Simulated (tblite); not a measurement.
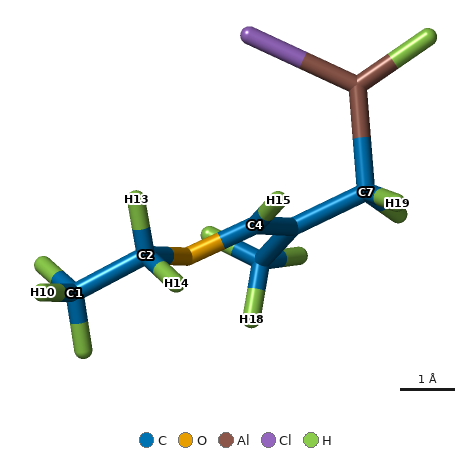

**Figure 1.** The input geometry (stick view, seen at a tilt; atoms are numbered from 1 in the order of the input). Sticks mark near contacts.

**C$_{6}$H$_{12}$AlClO: geometry relaxation (part 1 of 2)**

- system: C$_{6}$H$_{12}$AlClO
- method: GFN2-xTB geometry optimisation, gas phase (tblite 0.8.0)

It belongs to a series of runs on one base structure; here: H on C replaced by OC2H5.

The input:
```
{"job": {"kind": "relax", "xc": "GFN2-xTB", "basis": "xTB"}, "charge": 0, "multiplicity": 1}
C     -3.481900    -0.801900     0.116100
C     -2.462400     0.219200    -0.357800
O     -1.164700    -0.160000     0.140400
C     -0.039300     0.611200    -0.156300
C      1.164900     0.233600     0.315600
C      1.310700    -1.017900     1.125700
C      2.379700     1.065900    -0.029400
Al     3.074600     0.610500    -1.843500
Cl     2.031300    -0.917300    -3.068100
H     -4.498600    -0.513000    -0.256400
H     -3.520700    -0.832800     1.225100
H     -3.237300    -1.810700    -0.269300
H     -2.449400     0.245000    -1.449300
H     -2.724100     1.220100     0.036500
H     -0.140100     1.510200    -0.746700
H      0.949200    -1.891100     0.561200
H      2.378300    -1.196000     1.400900
H      0.724500    -0.932500     2.064900
H      2.137000     2.149500     0.025400
H      3.201700     0.871400     0.706300
H      4.357400     1.353700    -2.417300
```

The first line tells a small driver script what to run in tblite; the rest is the geometry in Å.

Launch command:
```bash
OMP_NUM_THREADS=1 python <driver script> task.json out
```

The program's output:
```
step      E/eV     max force
  0    -780.25636    2.120
  1    -780.44631    1.745
  2    -780.57871    0.874
  3    -780.60925    0.486
  4    -780.63263    0.342
  5    -780.64650    0.306
  6    -780.66004    0.323
  7    -780.66637    0.264
  8    -780.67358    0.187
  9    -780.68008    0.226
 10    -780.68533    0.168
 11    -780.68831    0.127
 12    -780.69060    0.147
 13    -780.69258    0.156
 14    -780.69398    0.124
 15    -780.69479    0.073
 16    -780.69531    0.061
 17    -780.69577    0.061
 18    -780.69619    0.071
 19    -780.69659    0.071
 20    -780.69711    0.071
 21    -780.69790    0.089
 22    -780.69894    0.086
 23    -780.69996    0.072
 24    -780.70073    0.061
 25    -780.70124    0.051
 26    -780.70170    0.059
 27    -780.70225    0.067
 28    -780.70288    0.067
 29    -780.70358    0.072
 30    -780.70426    0.063
 31    -780.70491    0.077
 32    -780.70558    0.075
 33    -780.70644    0.075
 34    -780.70755    0.093
 35    -780.70872    0.080
 36    -780.70964    0.079
 37    -780.71043    0.078
 38    -780.71137    0.076
 39    -780.71242    0.077
 40    -780.71336    0.070
 41    -780.71417    0.067
 42    -780.71512    0.070
 43    -780.71657    0.101
 44    -780.71870    0.108
 45    -780.72138    0.134
 46    -780.72369    0.134
 47    -780.72559    0.230
 48    -780.72888    0.151
 49    -780.73239    0.136
 50    -780.73419    0.186
 51    -780.73631    0.106
 52    -780.73823    0.114
 53    -780.74074    0.119
 54    -780.74521    0.166
 55    -780.75009    0.193
 56    -780.75171    0.383
 57    -780.75924    0.162
 58    -780.76272    0.151
 59    -780.77085    0.150
 60    -780.77389    0.173
 61    -780.77902    0.157
 62    -780.78227    0.137
 63    -780.78636    0.125
 64    -780.78995    0.163
 65    -780.79441    0.128
 66    -780.79920    0.185
 67    -780.80174    0.154
 68    -780.80484    0.124
 69    -780.80765    0.112
 70    -780.81000    0.112
 71    -780.81234    0.117
 72    -780.81508    0.108
 73    -780.81822    0.123
 74    -780.81955    0.151
 75    -780.82236    0.076
 76    -780.82333    0.065
 77    -780.82434    0.053
 78    -780.82500    0.065
 79    -780.82610    0.061
 80    -780.82696    0.057
 81    -780.82771    0.048
 82    -780.82827    0.049
 83    -780.82878    0.052
 84    -780.82933    0.057
 85    -780.82994    0.048
 86    -780.83056    0.047
 87    -780.83106    0.036
 88    -780.83142    0.038
 89    -780.83170    0.042
 90    -780.83198    0.039
 91    -780.83231    0.044
 92    -780.83272    0.051
 93    -780.83324    0.062
 94    -780.83386    0.073
 95    -780.83448    0.059
 96    -780.83498    0.046
 97    -780.83531    0.039
 98    -780.83557    0.040
 99    -780.83582    0.047
100    -780.83610    0.042
101    -780.83639    0.042
102    -780.83665    0.031
103    -780.83685    0.029
104    -780.83702    0.032
105    -780.83720    0.043
106    -780.83743    0.043
107    -780.83767    0.032
108    -780.83785    0.027
109    -780.83797    0.028
110    -780.83809    0.024
111    -780.83822    0.027
112    -780.83839    0.029
113    -780.83857    0.026
114    -780.83875    0.027
115    -780.83898    0.038
116    -780.83924    0.051
117    -780.83952    0.047
118    -780.83974    0.027
119    -780.83987    0.022
120    -780.83997    0.023
121    -780.84008    0.026
122    -780.84017    0.017
123    -780.84023    0.017
124    -780.84028    0.013
125    -780.84033    0.021
126    -780.84039    0.019
127    -780.84044    0.017
128    -780.84047    0.017
129    -780.84051    0.013
130    -780.84056    0.020
131    -780.84063    0.023
132    -780.84070    0.021
133    -780.84075    0.019
134    -780.84079    0.015
135    -780.84083    0.017
136    -780.84087    0.017
137    -780.84091    0.015
138    -780.84094    0.015
139    -780.84098    0.013
140    -780.84102    0.017
141    -780.84107    0.020
142    -780.84112    0.020
143    -780.84118    0.014
144    -780.84123    0.016
145    -780.84128    0.019
146    -780.84132    0.017
147    -780.84136    0.011
148    -780.84138    0.009
```

Trajectory as extended XYZ (Å, eV, eV/Å), 11 of the 149 frames kept, from step=0 to step=148:
```
21
Properties=species:S:1:pos:R:3:forces:R:3 step=0 energy=-780.25636
C    -3.4819   -0.8019    0.1161   -0.7130  -0.2710   0.1920
C    -2.4624    0.2192   -0.3578    0.7960   0.1570   0.4620
O    -1.1647   -0.1600    0.1404    0.0240   0.4790  -0.2710
C    -0.0393    0.6112   -0.1563   -0.2730  -0.9140   0.4950
C     1.1649    0.2336    0.3156   -0.4010   0.4410  -0.4180
C     1.3107   -1.0179    1.1257    0.5130  -0.2460   0.5000
C     2.3797    1.0659   -0.0294    0.1990   0.0210   0.6330
Al    3.0746    0.6105   -1.8435   -0.6600  -1.2450  -1.4810
Cl    2.0313   -0.9173   -3.0681    1.0630   1.4720   1.0940
H    -4.4986   -0.5130   -0.2564    0.8970  -0.2540   0.2890
H    -3.5207   -0.8328    1.2251    0.0950  -0.0370  -0.7380
H    -3.2373   -1.8107   -0.2693   -0.1140   0.6180   0.2800
H    -2.4494    0.2450   -1.4493    0.0730   0.1040  -0.1550
H    -2.7241    1.2201    0.0365    0.0790  -0.1800  -0.1770
H    -0.1401    1.5102   -0.7467   -0.2910   0.0170  -0.0710
H     0.9492   -1.8911    0.5612    0.0510   0.3540   0.2580
H     2.3783   -1.1960    1.4009   -0.7800   0.1350  -0.2300
H     0.7245   -0.9325    2.0649    0.2860  -0.1270  -0.5950
H     2.1370    2.1495    0.0254    0.1620  -0.4780   0.0840
H     3.2017    0.8714    0.7063   -0.5950   0.2670  -0.2800
H     4.3574    1.3537   -2.4173   -0.4120  -0.3130   0.1290
21
Properties=species:S:1:pos:R:3:forces:R:3 step=15 energy=-780.69479
C    -3.4567   -0.7796    0.1119   -0.0190  -0.0160   0.0070
C    -2.4079    0.2234   -0.3400   -0.0090  -0.0120   0.0050
O    -1.1701   -0.1956    0.1867    0.0170   0.0210  -0.0090
C    -0.0803    0.5663   -0.1414    0.0310   0.0180   0.0260
C     1.1366    0.2416    0.3002    0.0220  -0.0580  -0.0360
C     1.3128   -1.0085    1.1147    0.0180  -0.0130   0.0230
C     2.3563    1.0551   -0.0237   -0.0280  -0.0030   0.0060
Al    3.0242    0.5642   -1.8627   -0.0270  -0.0150   0.0250
Cl    2.1305   -0.8082   -3.0485    0.0020   0.0070  -0.0140
H    -4.4372   -0.4965   -0.2583   -0.0090   0.0130  -0.0130
H    -3.4797   -0.8198    1.1973   -0.0150   0.0080   0.0110
H    -3.2026   -1.7678   -0.2609   -0.0090  -0.0070  -0.0140
H    -2.3638    0.2619   -1.4389    0.0170  -0.0010   0.0030
H    -2.6591    1.2303    0.0282    0.0190  -0.0010  -0.0030
H    -0.2652    1.4514   -0.7425    0.0120   0.0050   0.0110
H     0.9426   -1.8764    0.5696   -0.0140   0.0410  -0.0090
H     2.3584   -1.1702    1.3635    0.0220  -0.0140  -0.0070
H     0.7374   -0.9349    2.0363   -0.0010  -0.0150   0.0130
H     2.1237    2.1266    0.0119   -0.0110  -0.0140  -0.0100
H     3.1178    0.8867    0.7460   -0.0280   0.0650  -0.0170
H     4.2734    1.2669   -2.4254    0.0110  -0.0080   0.0020
21
Properties=species:S:1:pos:R:3:forces:R:3 step=30 energy=-780.70426
C    -3.4671   -0.7673    0.1015   -0.0360  -0.0260   0.0070
C    -2.3934    0.2153   -0.3342    0.0020  -0.0070   0.0110
O    -1.1648   -0.2096    0.2103   -0.0290   0.0090   0.0240
C    -0.0756    0.5581   -0.1034   -0.0350  -0.0480  -0.0150
C     1.1459    0.2285    0.3188   -0.0130   0.0240  -0.0270
C     1.3374   -1.0302    1.1153    0.0360  -0.0040  -0.0020
C     2.3366    1.0738   -0.0252    0.0190   0.0140   0.0190
Al    3.0168    0.5427   -1.8477    0.0480   0.0120   0.0020
Cl    2.1220   -0.7869   -3.0796   -0.0250  -0.0110   0.0080
H    -4.4328   -0.4568   -0.2900    0.0200  -0.0300   0.0230
H    -3.5125   -0.8082    1.1873   -0.0140   0.0180  -0.0300
H    -3.2292   -1.7612   -0.2686   -0.0180   0.0140  -0.0040
H    -2.3289    0.2452   -1.4316   -0.0010   0.0130  -0.0250
H    -2.6396    1.2270    0.0237    0.0250   0.0070  -0.0040
H    -0.2626    1.4478   -0.6962    0.0000   0.0290   0.0180
H     0.9336   -1.8832    0.5709   -0.0240   0.0240  -0.0010
H     2.3897   -1.2153    1.3195    0.0050   0.0410   0.0060
H     0.7927   -0.9600    2.0572    0.0590  -0.0160  -0.0160
H     2.0425    2.1315   -0.0661    0.0000  -0.0290   0.0000
H     3.0936    1.0084    0.7632   -0.0260  -0.0230  -0.0140
H     4.2870    1.2173   -2.4012    0.0070  -0.0100   0.0190
21
Properties=species:S:1:pos:R:3:forces:R:3 step=44 energy=-780.71870
C    -3.5198   -0.7478    0.0778    0.0740   0.0390  -0.0400
C    -2.4027    0.1984   -0.3327    0.0030   0.0170  -0.0220
O    -1.1992   -0.2345    0.2615    0.0470   0.0180   0.0230
C    -0.1124    0.5428   -0.0344    0.0870   0.0350  -0.0540
C     1.1317    0.2222    0.3236    0.0470  -0.0400   0.0250
C     1.4307   -1.0421    1.0763   -0.0420  -0.0010  -0.0420
C     2.2896    1.1026   -0.0358   -0.0160   0.0180  -0.0560
Al    3.0621    0.5039   -1.8013   -0.0870  -0.0480   0.0240
Cl    2.0688   -0.7455   -3.0463    0.0390   0.0110   0.0110
H    -4.4595   -0.4147   -0.3479   -0.0680   0.0250  -0.0260
H    -3.6055   -0.7759    1.1592    0.0080   0.0130   0.0430
H    -3.3026   -1.7486   -0.2784    0.0160  -0.0770  -0.0110
H    -2.2882    0.2117   -1.4293   -0.0660  -0.0170   0.0550
H    -2.6288    1.2239   -0.0011   -0.0390  -0.0040  -0.0120
H    -0.3095    1.4656   -0.5751   -0.0530  -0.0510   0.0220
H     0.9521   -1.8898    0.5905   -0.0580  -0.0180   0.0070
H     2.5047   -1.2224    1.1171   -0.0260   0.0270   0.0020
H     1.0369   -0.9770    2.0906    0.0580  -0.0250  -0.0120
H     1.9314    2.1289   -0.1806    0.0280   0.0720   0.0570
H     3.0122    1.1357    0.7840    0.0030   0.0250   0.0040
H     4.3992    1.0794   -2.2937    0.0450  -0.0170   0.0020
21
Properties=species:S:1:pos:R:3:forces:R:3 step=59 energy=-780.77085
C    -3.5906   -0.7448    0.0615    0.0270  -0.0500   0.0250
C    -2.4331    0.1595   -0.3335    0.0030  -0.0130  -0.0030
O    -1.2364   -0.2608    0.3013    0.0040   0.0060  -0.0310
C    -0.1672    0.5544    0.0349   -0.0170   0.0210   0.0260
C     1.1077    0.2842    0.3300   -0.0180   0.0150  -0.1480
C     1.5657   -1.0158    0.9186   -0.0770  -0.0100  -0.0470
C     2.2003    1.2512   -0.0271    0.0350   0.0040   0.0450
Al    3.0819    0.4239   -1.6457    0.0570  -0.0160  -0.0070
Cl    2.0866   -0.7228   -2.9848   -0.0180   0.0100   0.0020
H    -4.5063   -0.4140   -0.4261    0.0960   0.0340   0.0290
H    -3.7343   -0.7227    1.1384    0.0160   0.0050   0.0040
H    -3.3901   -1.7687   -0.2392    0.0500  -0.0290   0.0060
H    -2.2923    0.1343   -1.4243   -0.0210  -0.0080  -0.0080
H    -2.6607    1.1969   -0.0433    0.0200  -0.0050   0.0040
H    -0.4345    1.5048   -0.4180    0.0790   0.0440   0.0240
H     0.8621   -1.8061    0.6702   -0.0330  -0.0280   0.0610
H     2.5566   -1.2748    0.5125   -0.1050   0.0500  -0.0250
H     1.6542   -0.9560    2.0034    0.0070   0.0200  -0.0230
H     1.8033    2.2656   -0.1514   -0.0020  -0.0830  -0.0310
H     2.9315    1.3042    0.7884   -0.0220   0.0170   0.0310
H     4.5868    0.6244   -1.9417   -0.0780   0.0150   0.0660
```

Timing: the GFN2-xTB geometry optimisation behind this (21 atoms in its input) took 2.5 s of wall time on one thread of Arm Neoverse N1, with a peak memory of 0.18 GiB. The host was shared, so the time is rough.
